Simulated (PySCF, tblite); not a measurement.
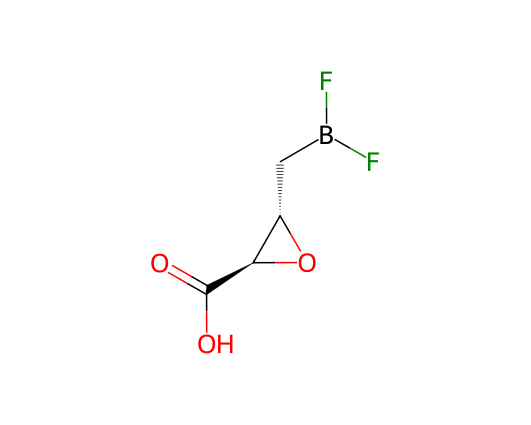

A structural formula.

Transcribe the drawing into SMILES.

Answer. O=C(O)[C@@H]1O[C@H]1CB(F)F

Give the formula, hydrogens included.

Answer. C4H5BF2O3.

An optimisation with GFN2-xTB gave a structure of which point group?

Answer. C1.

More results for the same structure follow; atom numbers are the same in all pictures, views and colours differ. The computed structure is the end point of a GFN2-xTB optimisation. A GFN2-xTB frequency run at this geometry shows a minimum.

### Shape

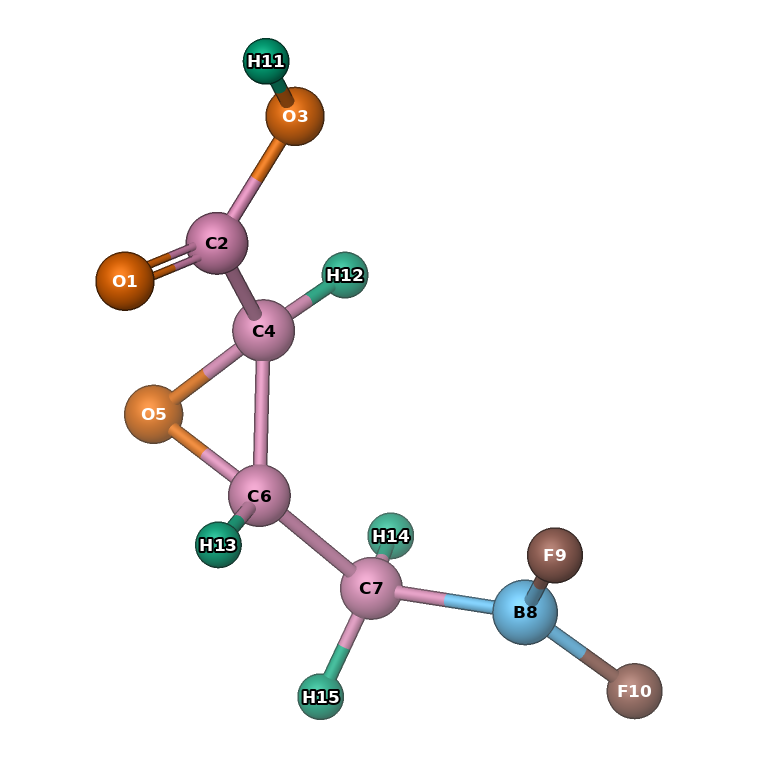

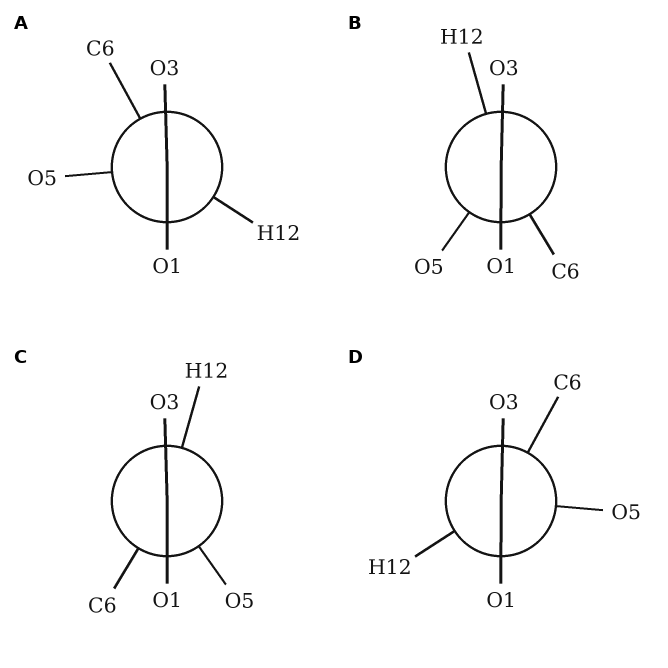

Atoms fade into the background with distance from the viewer. Bonds that would overlap in a projection are set slightly apart. A GFN2-xTB frequency run at this geometry shows a minimum.

Which Newman projection shows the view along C2–C4, with C2 in front?

Answer. B. The torsion angle O3–C2–C4–O5 is −146°, anticlinal.

### Ring current

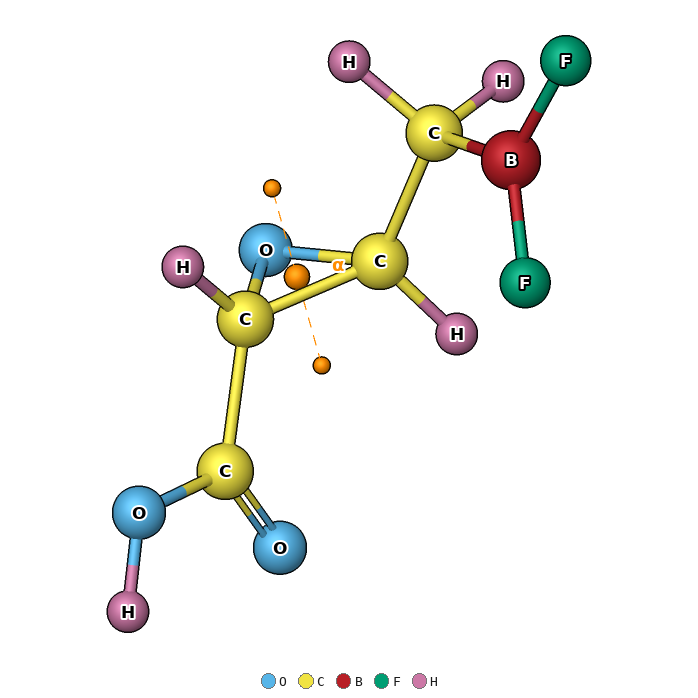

The small points mark where nucleus-independent chemical shifts (NICS) were computed: at the centre of each lettered ring and 1 Å above and below it. A GFN2-xTB frequency run at this geometry shows a minimum. Properties computed with GIAO PBE0/pcSseg-1 NMR shielding, non-relativistic, gas phase (PySCF 2.14.0).

Give NICS(0), NICS(1) and the out-of-plane component NICS(1)zz for each ring (means of the two sides).

| ring | members | NICS(0) | NICS(1) | NICS(1)zz |
| --- | --- | --- | --- | --- |
| α | C2O | −47.9 | −6.4 | −22.2 |

Values in ppm.

### Dipole moment

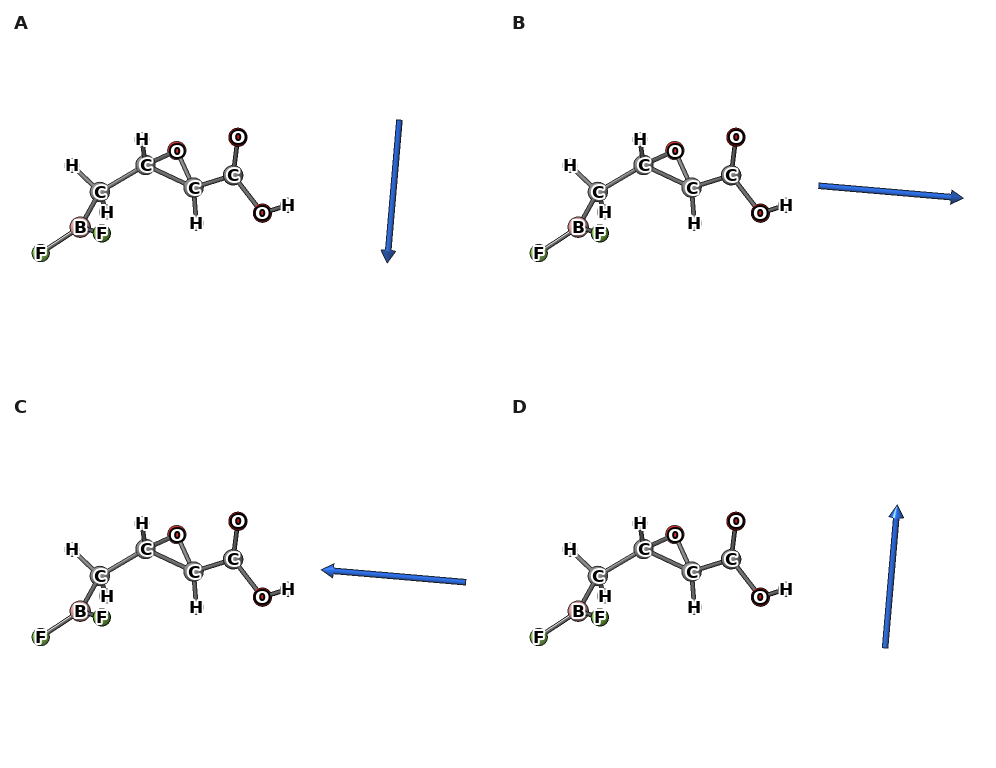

The same molecule four times, each with an arrow. A GFN2-xTB frequency run at this geometry shows a minimum. Properties computed with PBE0/pcSseg-1, gas phase (PySCF 2.14.0).

Which arrow points along the dipole moment, from the negative to the positive end?

Answer. A. The dipole moment is 1.58 D.

### NMR shielding

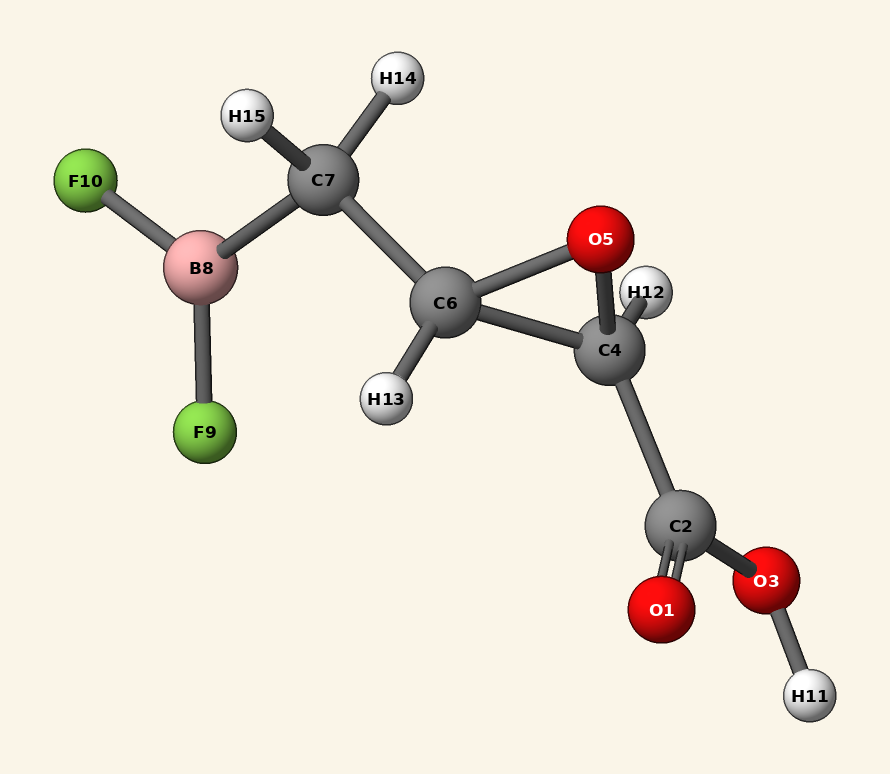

The questions are on isotropic NMR shieldings of the C atoms. A GFN2-xTB frequency run at this geometry shows a minimum. Level of theory: GIAO PBE0/pcSseg-1 NMR shielding, non-relativistic, gas phase (PySCF 2.14.0).

List the isotropic NMR shieldings of the C atoms.

```tsv
atom	σ (ppm)
C2	12.1
C4	136.4
C6	132.0
C7	166.8
```

### Quadrupole coupling

A GFN2-xTB frequency run at this geometry shows a minimum. Electric field gradients from the ground-state density, PBE0/pcSseg-1 (PySCF 2.14.0), non-relativistic apart from any core potentials.

Give the largest field-gradient component, the quadrupole coupling constant and the asymmetry for 17O at O1 (Q = −25.6 mb), 17O at O3 (Q = −25.6 mb), 17O at O5 (Q = −25.6 mb), 11B at B8 (Q = 40.59 mb), 2H at H11 (Q = 2.86 mb), 2H at H12 (Q = 2.86 mb), 2H at H13 (Q = 2.86 mb), 2H at H14 (Q = 2.86 mb).

```tsv
atom	V_zz (a.u.)	e²qQ/h (MHz)	η
O1	−1.547	9.31	0.17
O3	1.619	−9.74	0.44
O5	−2.259	13.59	0.15
B8	0.378	3.60	0.60
H11	0.430	0.289	0.09
H12	0.306	0.206	0.08
H13	0.300	0.202	0.06
H14	0.303	0.204	0.04
```

The geometry is semi-empirical. Around B such bond lengths and angles can be off by a tenth of an ångström or more and by several degrees, and values that hang on the shape move with them.

Wall time with 15 atoms in the input: PBE0/pcSseg-1 NMR shielding in PySCF, 38 s, on one thread of Arm Neoverse V2. The hosts were shared with other jobs.
